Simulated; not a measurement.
# What other settings do to the phonons of NaMgI3 (built on the sites of a database entry of CsMgF3)

Wanted: the effect of changed and faulty phonon settings on NaMgI3 (built on the sites of a database entry of CsMgF3).

Main program and level: unnamed code; DFT r2SCAN, scalar-relativistic, plane waves, PAW.

The structure was built from a prototype and need not be the compound's stable phase.

## Step 1: The starting structure

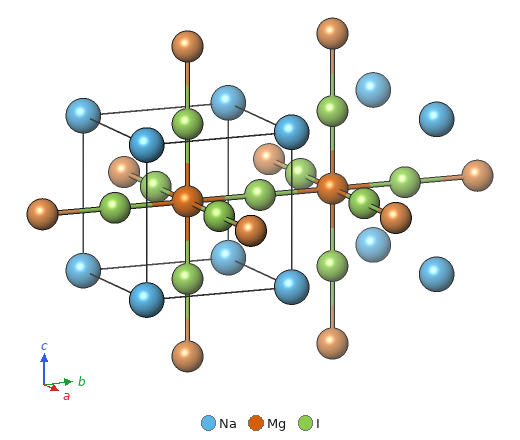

Start, viewed slightly off an axis; sodium blue, magnesium orange, iodine green. 1×2×1 cells are drawn. Some periodic images of atoms are drawn too.

## Step 2: Zone-centre response

The cell comes from relaxations at this level that are not shown. The zone centre comes first: it holds the modes that light can see, as far as symmetry allows. The response to a homogeneous field gives the Born charges and the dielectric tensor.

The input, input.yaml:

```yaml
crystal:
  lattice:
    - [5.7884207145, 0.0, 0.0]
    - [0.0, 5.7884207145, 0.0]
    - [0.0, 0.0, 5.7884207145]
  atoms:
    - { symbol: Na, position: [0.0, 0.0, 0.0] }
    - { symbol: Mg, position: [0.5, 0.5, 0.5] }
    - { symbol: I, position: [0.0, 0.5, 0.5] }
    - { symbol: I, position: [0.5, 0.0, 0.5] }
    - { symbol: I, position: [0.5, 0.5, 0.0] }
kpoints:
  mp_grid: { grid: [4, 4, 4] }
hamiltonian:
  xc: r2scan
scf:
  occupations: { method: fixed }
output:
  eigenvalues: true
phonons:
  method: dfpt
  dielectric: true
  rigid_motions: translations
```

The run is started by

```
$ dft run input.yaml --threads 8 --pin off --max-ram 14336MiB --backend cpu --events-out ev --progress --plain --runs-dir out
```

Numbers of over 12 decimals in the logs are rounded to 6 here.

The log of the run:

```text
Engine: dft, aarch64-unknown-linux-gnu
Pseudopotentials: kind: paw
Pseudopotential: Na, paw, valence charge 9, recommended cutoff 500 eV (meta_gga), Na.paw
Pseudopotential: Mg, paw, valence charge 10, recommended cutoff 500 eV (meta_gga), Mg.paw
Pseudopotential: I, paw, valence charge 17, recommended cutoff 500 eV (meta_gga), I.paw
Functional definition: r2SCAN
  parameter k0 = 0.174
  parameter k1 = 0.065
  parameter a1 = 4.9479
  exchange = r2scan_x(k0 = k0, k1 = k1, a1 = a1)
  correlation = r2scan_c
Crystal: 5 atoms, lattice volume = 193.946 Å³
Basis set: ecut = 500 eV, 4945 PW (Γ), exchange–correlation on 360×360×360 points (512 copies of the dense FFT grid, shifted against one another)
Bands: 42, of which v1, the nominal top of the filled ones, is band 35 counted from 1 (34 counted from 0)
Symmetry: 48 space group operations
k-points: 30 of 64 (irreducible under 2 space group operations, time reversal used)
Non-local potential: Na, projectors of the file, l = 0: 3, l = 1: 2, l = 2: 1
Non-local potential: Mg, projectors of the file, l = 0: 3, l = 1: 2, l = 2: 1
Non-local potential: I, projectors of the file, l = 0: 2, l = 1: 2, l = 2: 2, l = 3: 2
PAW form: soft (Blöchl's): semilocal exchange-correlation on the pseudo side does not see the compensation charge
PAW frozen core: Na, regenerated for the run's functional (the file was generated under x = pbe(κ = 0.804, μ = 0.219515), c = pbe(β = 0.066725))
PAW frozen core: Mg, regenerated for the run's functional (the file was generated under x = pbe(κ = 0.804, μ = 0.219515), c = pbe(β = 0.066725))
PAW frozen core: I, regenerated for the run's functional (the file was generated under x = pbe(κ = 0.804, μ = 0.219515), c = pbe(β = 0.066725))
PAW one-centre angular grid: Na, 302 points (default); XC on 339 of its mesh's 2595 points in the sphere
PAW one-centre angular grid: Mg, 302 points (default); XC on 224 Gauss nodes
PAW one-centre angular grid: I, 590 points (default); XC on 160 Gauss nodes
Initial density: superposition of atomic densities (neutral atoms: chi_scale 0, normalization atom), corrected by the library's trained network
Initial wavefunctions: pseudopotential atomic-orbital guess
Functional: x = r2scan, c = r2scan; τ floored in thin density (d = 2e-4 eV/Å³)
SCF iter   1: F=—  HF=-26004.620491 eV  |F-HF|=—  |Δ(HF+E_count)|=         —  Δρ=4.33e-3  dr2=2.25e-2  dr2_τ=2.33e-3  ethr=1.77e-3  ⟨swp⟩=5.9  Hψ=4279  notcnv=0  defer=136
preconditioner: auto → Resta (q_TF=auto, 2.302 Å⁻¹)  ε∞=2.7  [insulator: Δε(μ)=1.806 eV  Ē_g=10.062 eV  n_scr=32 (ndim 8)  ℏωp=13.1 eV  f_vac=0.213  ε∞_Penn≈2.7]
SCF iter   2: F=—  HF=-26004.651723 eV  |F-HF|=—  |Δ(HF+E_count)|=   3.12e-2  Δρ=1.66e-3  dr2=5.45e-3  dr2_τ=2.95e-4  ethr=3.21e-5  ⟨swp⟩=3.0  Hψ=2697  notcnv=0  defer=142
SCF iter   3: F=—  HF=-26004.651829 eV  |F-HF|=—  |Δ(HF+E_count)|=   1.06e-4  Δρ=4.74e-4  dr2=6.96e-4  dr2_τ=1.45e-5  ethr=7.79e-6  ⟨swp⟩=3.0  Hψ=2688  notcnv=0  defer=144
SCF iter   4: F=—  HF=-26004.651857 eV  |F-HF|=—  |Δ(HF+E_count)|=   2.85e-5  Δρ=7.90e-5  dr2=8.65e-6  dr2_τ=1.43e-7  ethr=9.94e-7  ⟨swp⟩=2.4  Hψ=1626  notcnv=0  defer=142
SCF iter   5: F=—  HF=-26004.651856 eV  |F-HF|=—  |Δ(HF+E_count)|=   9.46e-7  Δρ=1.84e-5  dr2=6.18e-7  dr2_τ=3.44e-8  ethr=1.24e-8  ⟨swp⟩=2.7  Hψ=2285  notcnv=0  defer=138
SCF iter   6: F=—  HF=-26004.651831 eV  |F-HF|=—  |Δ(HF+E_count)|=   2.49e-5  Δρ=3.64e-6  dr2=3.74e-8  dr2_τ=1.89e-9  ethr=8.83e-10  ⟨swp⟩=2.0  Hψ=2253  notcnv=0  defer=137
SCF iter   7: F=—  HF=-26004.651831 eV  |F-HF|=—  |Δ(HF+E_count)|=   1.87e-8  Δρ=8.58e-7  dr2=3.63e-9  dr2_τ=8.09e-11  ethr=5.35e-11  ⟨swp⟩=2.0  Hψ=2099  notcnv=0  defer=137
SCF iter   8: F=-26004.651831 eV  HF=-26004.651831 eV  |F-HF|=3.64e-12  |Δ(HF+E_count)|=   1.17e-9  Δρ=2.21e-7  dr2=9.12e-11  dr2_τ=2.34e-12  ethr=1.00e-12  ⟨swp⟩=16.6  Hψ=9975  notcnv=0
SCF 1 converged in 8 iterations: F = -26004.651831 eV  dr2 = 9.12e-11
  greatest PAW one-centre occupation: 1.000 electrons in one spin orbital (limit 2), on the Na atom at site 0 (counted from 0), in its partial waves of l = 0
DFPT response loops at Γ: preconditioner auto → none (the input reference at scf.mixing.eps_inf says where Resta's filter doesn't serve); β = 0.50; Broyden in place of MSR1
── the response to a field inside a basis, on 4×4×4 k-points: an SCF that follows is theirs, and a resumed run solves both again ──
Bands: 36, of which v1, the nominal top of the filled ones, is band 35 counted from 1 (34 counted from 0)
k-points: 4 of 64
Initial density: handed on by an earlier stage of this run
Initial wavefunctions: pseudopotential atomic-orbital guess (no wavefunctions were taken with the density)
Eigensolver: Dense (4 Hₖ)
SCF iter   1: F=—  HF=-26004.519669 eV  |F-HF|=—  |Δ(HF+E_count)|=         —  Δρ=1.94e-4  dr2=2.13e-5  dr2_τ=1.74e-5  ethr=1.00e-1
preconditioner: auto → Resta (q_TF=auto, 2.302 Å⁻¹)  ε∞=3.7  [insulator: Δε(μ)=2.549 eV  Ē_g=7.905 eV  n_scr=32 (ndim 8)  ℏωp=13.1 eV  f_vac=0.214  ε∞_Penn≈3.7]
SCF iter   2: F=—  HF=-26004.519714 eV  |F-HF|=—  |Δ(HF+E_count)|=   4.50e-5  Δρ=9.67e-5  dr2=7.73e-6  dr2_τ=6.95e-7  ethr=3.04e-8
SCF iter   3: F=—  HF=-26004.519728 eV  |F-HF|=—  |Δ(HF+E_count)|=   1.47e-5  Δρ=1.88e-5  dr2=8.62e-7  dr2_τ=2.10e-8  ethr=1.10e-8
SCF iter   4: F=-26004.519729 eV  HF=-26004.519729 eV  |F-HF|=7.13e-9  |Δ(HF+E_count)|=   3.03e-7  Δρ=2.92e-6  dr2=3.59e-8  dr2_τ=6.77e-10  ethr=1.23e-9
SCF 1 converged in 4 iterations: F = -26004.519729 eV  dr2 = 3.59e-8
DFPT response loops at Γ: mixed as the last ones told, above
WARN: field response: ε∞ stands inside a basis, on 4×4×4 points; the force constants stand on the 4×4×4 k-mesh, whose period is 12.25 times the interband length at k = (0.0000, 0.0000, 0.0000), direct gap 2.392 eV, under 14: take them and everything formed from them as unconverged, and compare with a denser kpoints.mp_grid
SCF converged after 8 iterations
Free energy (F): -26004.651831 eV
Harris-Foulkes:  -26004.651831 eV  (|F-HF|=3.64e-12)
Internal energy: -26004.651831 eV  (E = F + TS)
E sigma→0 (E₀):  -26004.651831 eV
Fermi energy:    3.358530 eV
--- Per-component energies (eV) ---
  E_band       = -1887.157884
  E_kinetic    = 762.277760
  E_local      = -9829.872978  (includes V_loc(G=0)·N_el)
  E_nonlocal   = -59.043006
  E_hartree    = 4552.663905
  E_xc         = -426.300004
  E_vxc        = -513.733881  (∫ρ·V_xc dr)
  E_paw        = -15083.239363  (= ΣΔE_a)
  E_vpaw       = -1384.750616  (= ΣTr[D̂ρ^β])
  E_aug_tail   = -0.000092  (compensation charges beyond the density's cutoff)
  E_vtau       = 32.636864  (kinetic-family band-sum trace: ∫τ·v_τ [+ j·A + Jᵃ·Aᵃ] dr)
  E_ewald      = -5921.304738
  E_core_change = 0.166684  (= ΣΔE_core)
  E_smearing   = -0.000000  (= −TS)
  E_closure    = 0.000000  (closes the sum)
  Σ components = -26004.651831   (vs F -26004.651831, Δ=0.00e0)
--- Band table (eV; the first three rows and the last of 30) ---
  k-point 0: bands = [... 31 lower, 2.4704, 2.7895, 2.7895, 2.7895, 5.1810, 6.4972, 9.2830, 9.2830, ... 3 higher]
  k-point 1: bands = [... 31 lower, 2.2680, 2.3526, 2.6984, 2.6984, 5.9637, 7.2605, 9.2427, 9.4577, ... 3 higher]
  k-point 2: bands = [... 31 lower, 1.9767, 2.2429, 2.6801, 2.6801, 7.3337, 7.8168, 8.5482, 9.6993, ... 3 higher]
  k-point 29: bands = [... 31 lower, 2.2746, 3.3585, 3.3585, 3.3585, 6.5699, 8.4683, 8.4683, 8.4683, ... 3 higher]
--- Phonons (Γ-DFPT): 4 representative perturbations + reference, on 30 of 64 k-points (Σ response iterations 29) ---
  k mesh reduced under 2 symmetry operations, with k and −k counted as one. Each operation leaves every solved perturbation unchanged. A smaller set is not considered because the functional reads the kinetic-energy density
  ASR residual: 2.227e-4 → 0.000e0 eV/Å²; symmetrization residual: 7.793e-6 eV/Å²
  ASR residual per site (eV/Å²): 4.18e-5 2.23e-4 1.86e-4 1.86e-4 1.86e-4
  Γ frequencies (cm⁻¹): -76.25 -76.25 -76.25 0.00 0.00 0.00 17.48 17.48 17.48 61.46 61.46 61.46 162.66 162.66 162.66
  ε∞ (high-frequency dielectric tensor):
        3.517760     0.000000    -0.000000
        0.000000     3.517760     0.000000
       -0.000000     0.000000     3.517760
  softest optical mode at Γ: -76.25 cm⁻¹; the repairs (sum rule, projections) moved no ω² at Γ by more than (1.97 cm⁻¹)²
  Born effective charges Z* (e; rows j = field, columns β = displacement):
    site 0:
         1.41376    0.00000    0.00000
        -0.00000    1.41376    0.00000
         0.00000    0.00000    1.41376
    site 1:
         2.63351   -0.00000    0.00000
        -0.00000    2.63351    0.00000
        -0.00000    0.00000    2.63351
    site 2:
        -2.34925   -0.00000    0.00000
        -0.00000   -0.84900    0.00000
        -0.00000    0.00000   -0.84900
    site 3:
        -0.84900    0.00000    0.00000
         0.00000   -2.34925    0.00000
        -0.00000    0.00000   -0.84900
    site 4:
        -0.84900    0.00000   -0.00000
        -0.00000   -0.84900    0.00000
        -0.00000    0.00000   -2.34925
  Z* charge neutrality: 1.088e-2 e pre-enforcement
  solved inside a basis spanned on kpoints, on 4×4×4 k-points, its susceptibility summed on 8×8×8: ε∞ is read to err by 1.0e-2, Z* by 2.2e-2 e (field_mesh: kpoints solves on kpoints); Z* is corrected for what the basis lacks
  optical modes at Γ without the LO–TO term, one row a degenerate level:
      ω (cm⁻¹)  modes    IR ((D/Å)²/amu)
        -76.25      3             7.7507
         17.48      3             0.0000
         61.46      3             1.8376
        162.66      3            19.9747
  optical modes at Γ + LO–TO along q̂ = [1.0000, 0.0000, 0.0000]:
      ω (cm⁻¹)  modes    IR ((D/Å)²/amu)
        -76.25      2             5.1671
        -43.73      1             0.5196
         17.48      3             0.0000
         61.46      2             1.2251
         72.81      1             0.3413
        162.66      2            13.3165
        227.68      1             8.9934
  optical modes at Γ + LO–TO along q̂ = [0.0000, 1.0000, 0.0000]:
      ω (cm⁻¹)  modes    IR ((D/Å)²/amu)
        -76.25      2             5.1671
        -43.73      1             0.5196
         17.48      3             0.0000
         61.46      2             1.2251
         72.81      1             0.3413
        162.66      2            13.3165
        227.68      1             8.9934
  optical modes at Γ + LO–TO along q̂ = [0.0000, 0.0000, 1.0000]:
      ω (cm⁻¹)  modes    IR ((D/Å)²/amu)
        -76.25      2             5.1671
        -43.73      1             0.5196
         17.48      3             0.0000
         61.46      2             1.2251
         72.81      1             0.3413
        162.66      2            13.3165
        227.68      1             8.9934
```

Elapsed: 2.4 min, on 8 threads of Arm Neoverse V2, shared host; peak memory 11 GiB.

Reading the cycles: dr2 is the Hartree energy of the density residual (eV), the measure of convergence; HF is the Harris–Foulkes estimate of the energy, which meets the free energy F at convergence.

Numbers from this step:

```
gap on the k-mesh                                       : 1.822 eV
volume per atom                                         : 38.79 Å³
sum-rule residual before enforcement                    : 2.23e-4 eV/Å²
miss of the charge sum rule                             : 0.01088 e
estimated error of the dielectric tensor                : 0.01012
estimated error of the Born charges                     : 0.02244 e
point group                                             : m-3m
highest optical mode at the zone centre (no LO-TO term) : 162.7 cm⁻¹
lowest optical zone-centre mode                         : -76.25 cm⁻¹
mean high-frequency dielectric constant                 : 3.518
largest Born charge (third of the trace)                : 2.634 e
top of the zone-centre spectrum with the field          : 227.7 cm⁻¹
```

Without the LO-TO term. Patterns of degenerate modes are one choice out of their space. The modes at Γ (shares of kinetic energy by element, %) (negative means imaginary):

| mode | frequency (cm⁻¹) | symmetry | Na % | Mg % | I % |
| --- | --- | --- | --- | --- | --- |
| 1 | -76.2 | T1u | 92 | 0 | 8 |
| 2 | -76.2 | T1u | 92 | 0 | 8 |
| 3 | -76.2 | T1u | 92 | 0 | 8 |
| 4 | 0.0 | acoustic | 5 | 6 | 89 |
| 5 | 0.0 | acoustic | 5 | 6 | 89 |
| 6 | 0.0 | acoustic | 5 | 6 | 89 |
| 7 | 17.5 | T2u | 0 | 0 | 100 |
| 8 | 17.5 | T2u | 0 | 0 | 100 |
| 9 | 17.5 | T2u | 0 | 0 | 100 |
| 10 | 61.5 | T1u | 3 | 28 | 70 |
| 11 | 61.5 | T1u | 3 | 28 | 70 |
| 12 | 61.5 | T1u | 3 | 28 | 70 |
| 13 | 162.7 | T1u | 0 | 67 | 33 |
| 14 | 162.7 | T1u | 0 | 67 | 33 |
| 15 | 162.7 | T1u | 0 | 67 | 33 |

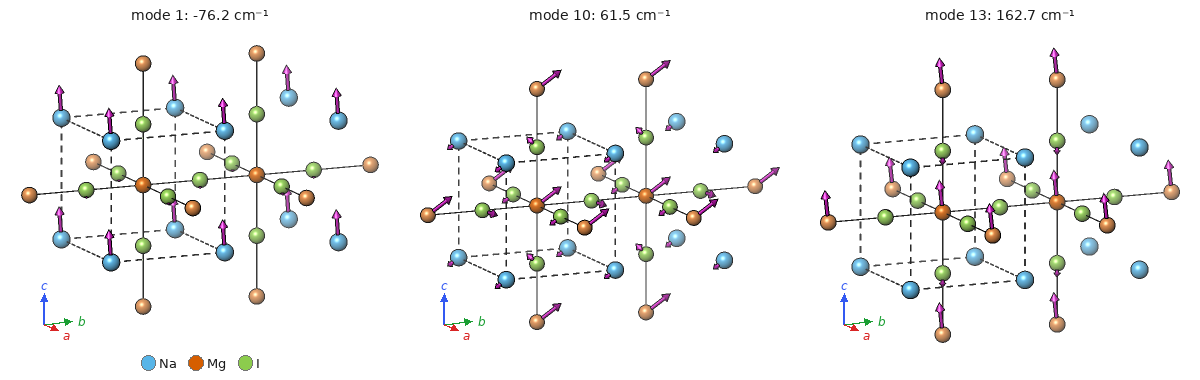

Displacement patterns of modes 1, 10 and 13 at Γ; arrows are exaggerated. 1×2×1 cells are drawn. Some periodic images of atoms are drawn too.

Before it was imposed, the acoustic sum rule was missed by 2.2e-4 eV/Å² and the charge sum rule by 0.011 e. Small misses are needed for a sound result but don't prove that mesh and cutoff are converged. The lowest optical mode is imaginary, 76.2i cm⁻¹, so the energy falls along it.

The log warns of the k mesh: “the force constants stand on the 4×4×4 k-mesh, whose period is 12.25 times the interband length at k = (0.0000, 0.0000, 0.0000), direct gap 2.392 eV, under 14: take them and everything formed from them as unconverged”.

## Step 3: Phonons on a q mesh

Stability and thermal properties need the whole zone. Linear response on a 2×2×2 q mesh gives force constants as far as a supercell of that size would, and the tensors from the zone-centre run are typed in so that the long-range dipole term is interpolated apart.

input.yaml, the sections that differ from step 2:

```yaml
phonons:
  method: dfpt
  qmesh: [2, 2, 2]
  temperatures: { t_max: 1000, t_step: 50 }
  qpath:
    path:
      - [[0.0, 0.0, 0.0], [0.0, 0.5, 0.0], [0.5, 0.5, 0.0], [0.0, 0.0, 0.0], [0.5, 0.5, 0.5], [0.0, 0.5, 0.0]]
      - [[0.5, 0.5, 0.5], [0.5, 0.5, 0.0]]
    npoints: 10
  non_analytic_term:
    high_frequency_dielectric_tensor: [[3.5178, 0.0, 0.0], [0.0, 3.5178, 0.0], [0.0, 0.0, 3.5178]]
    born_effective_charges:
      - { species: Na, tensor: [[1.4138, 0.0, 0.0], [0.0, 1.4138, 0.0], [0.0, 0.0, 1.4138]] }
      - { species: Mg, tensor: [[2.6335, 0.0, 0.0], [0.0, 2.6335, 0.0], [0.0, 0.0, 2.6335]] }
      - { species: I, tensor: [[-2.3493, 0.0, 0.0], [0.0, -0.849, 0.0], [0.0, 0.0, -0.849]] }
      - { species: I, tensor: [[-0.849, 0.0, 0.0], [0.0, -2.3493, 0.0], [0.0, 0.0, -0.849]] }
      - { species: I, tensor: [[-0.849, 0.0, 0.0], [0.0, -0.849, 0.0], [0.0, 0.0, -2.3493]] }
    source: "zone-centre run at this cell"
# crystal, kpoints, hamiltonian, scf, output: as in step 2
```

The log of the run:

```text
[...]
Crystal: 5 atoms, lattice volume = 193.946 Å³
Basis set: ecut = 500 eV, 4945 PW (Γ), exchange–correlation on 360×360×360 points (512 copies of the dense FFT grid, shifted against one another)
Bands: 42, of which v1, the nominal top of the filled ones, is band 35 counted from 1 (34 counted from 0)
Symmetry: 48 space group operations
k-points: 30 of 64 (irreducible under 2 space group operations, time reversal used)
[...]
SCF iter   1: F=—  HF=-26004.620491 eV  |F-HF|=—  |Δ(HF+E_count)|=         —  Δρ=4.33e-3  dr2=2.25e-2  dr2_τ=2.33e-3  ethr=1.77e-3  ⟨swp⟩=5.9  Hψ=4279  notcnv=0  defer=136
[...]
SCF iter   9: F=-26004.651831 eV  HF=-26004.651831 eV  |F-HF|=1.46e-11  |Δ(HF+E_count)|=  2.91e-11  Δρ=6.21e-8  dr2=9.78e-12  dr2_τ=1.37e-13  ethr=1.00e-12  ⟨swp⟩=17.4  Hψ=8591  notcnv=0
SCF 1 converged in 9 iterations: F = -26004.651831 eV  dr2 = 9.78e-12
[...]
NSCF: frozen V_eff on 10 k-points
[...]
SCF converged after 9 iterations
Free energy (F): -26004.651831 eV
[...]
Internal energy: -26004.651831 eV  (E = F + TS)
E sigma→0 (E₀):  -26004.651831 eV
Fermi energy:    3.358528 eV
[...]
--- Band table (eV; the first three rows and the last of 30) ---
  k-point 0: bands = [... 31 lower, 2.4704, 2.7895, 2.7895, 2.7895, 5.1810, 6.4972, 9.2830, 9.2830, ... 3 higher]
  k-point 1: bands = [... 31 lower, 2.2680, 2.3526, 2.6984, 2.6984, 5.9637, 7.2605, 9.2427, 9.4577, ... 3 higher]
  k-point 2: bands = [... 31 lower, 1.9767, 2.2429, 2.6801, 2.6801, 7.3337, 7.8168, 8.5482, 9.6993, ... 3 higher]
  k-point 29: bands = [... 31 lower, 2.2746, 3.3585, 3.3585, 3.3585, 6.5699, 8.4683, 8.4683, 8.4683, ... 3 higher]
[...]
ASR residual: 8.390e-5 → 0.000e0 eV/Å²; symmetrization residual: 7.705e-6 eV/Å²
  ASR residual per site (eV/Å²): 7.00e-5 8.39e-5 4.68e-5 4.68e-5 4.68e-5
[...]
--- Phonons (arbitrary-q DFPT): 4 irreducible q on the 2×2×2 mesh ---
  q = [0.0000, 0.0000, 0.0000] (star 1, of the zone-centre solve; hermiticity 3.35e-6, symmetrization 6.32e-8): -76.25 -76.25 -76.25 -0.00 0.00 0.00 17.48 17.48 17.48 61.46 61.46 61.46 162.66 162.66 162.66
  q = [0.0000, 0.0000, -0.5000] (star 3, 9 solved perturbations in 216 linear systems a pass and spin channel, the states on 27 of 64 k-point pairs; hermiticity 7.52e-6, symmetrization 2.19e-11): -71.49 -71.49 9.21 9.21 20.59 37.17 37.68 37.68 44.12 65.73 65.73 121.25 162.37 162.37 209.34
[...]
sum rule: each row above includes the acoustic sum rule's correction from the zone centre's row sums; it moved no ω² by more than (0.97 cm⁻¹)²
  mesh force constants: q→R imaginary residual 3.55e-18; ASR residual 8.390e-5 → 0.000e0 eV/Å²; symmetrization residual 1.776e-15 eV/Å²
  interpolated dispersion: 63 rows × 15 modes
  density of states and harmonic sums: on the 12×12×12 q-mesh, interpolated from the force constants of a 2×2×2 supercell (with the dipole–dipole term of supplied tensors)
  largest difference from the sums on the solved wave vectors: F 3.17e-1 eV, S 3.98e-4 and C_V 8.94e-5 eV/K
  zero-point energy: 0.062814 eV/cell   skipped modes (ω ≤ 0): 388, of them read as no rigid motion or as one in doubt: 385 (4.693e0 modes/cell left out, lowest -76.25 cm⁻¹)   left out of the sums: 3.13e-1 of the cell's modes: C_V's classical limit lies that fraction below 3 k_B per atom; for a crystal, a wire or a layer, F and S can be off by more, and a phonons.interpolated_qmesh denser along its periods is the remedy for the sampling
```

Wall time 7.7 min (8 threads); peak memory 13 GiB.

Numbers from this step:

```yaml
sum_rule_residual_before_enforcement: 8.39e-5 eV/Å²
lowest_frequency_on_the_path: -76.25 cm⁻¹
highest_frequency_on_the_path_or_at_a_solved_wavevector: 227.7 cm⁻¹
lowest_mode_on_the_q_mesh_acoustic_modes_at_gamma_apart: -76.25 cm⁻¹
```

Frequencies (cm⁻¹) solved at each irreducible wavevector; negative means imaginary. Frequencies by wavevector, by row:

| q in reciprocal lattice units | star | mode 1 | mode 2 | mode 3 | mode 4 | mode 13 | mode 14 | mode 15 |
| --- | --- | --- | --- | --- | --- | --- | --- | --- |
| 0 0 0 | 1 | -76.2 | -76.2 | -76.2 | 0 | 162.7 | 162.7 | 162.7 |
| 0 0 -0.5 | 3 | -71.5 | -71.5 | 9.2 | 9.2 | 162.4 | 162.4 | 209.3 |
| 0 -0.5 -0.5 | 3 | -66.6 | -66.6 | -64.8 | -48.1 | 162.3 | 218.4 | 218.4 |
| -0.5 -0.5 -0.5 | 1 | -73.8 | -73.8 | -73.8 | -48.1 | 225.2 | 225.2 | 225.2 |

Symmetry leaves 4 wavevectors to solve. The lowest mode among them, the acoustic zeros apart, lies at Γ and is imaginary, 76.2i cm⁻¹, so the energy falls along it.

(Part 1 of 2 ends here.)

[Logs are printed without paths, hosts, clocks, repeated set-up lines and the standing remarks that a program may print on its own settings, such as how far it seeks lower states.]

[Hosts, paths, dates, database ids (printed as entryN), source tags and the programs' standing remarks are cut or masked in the printed files.]
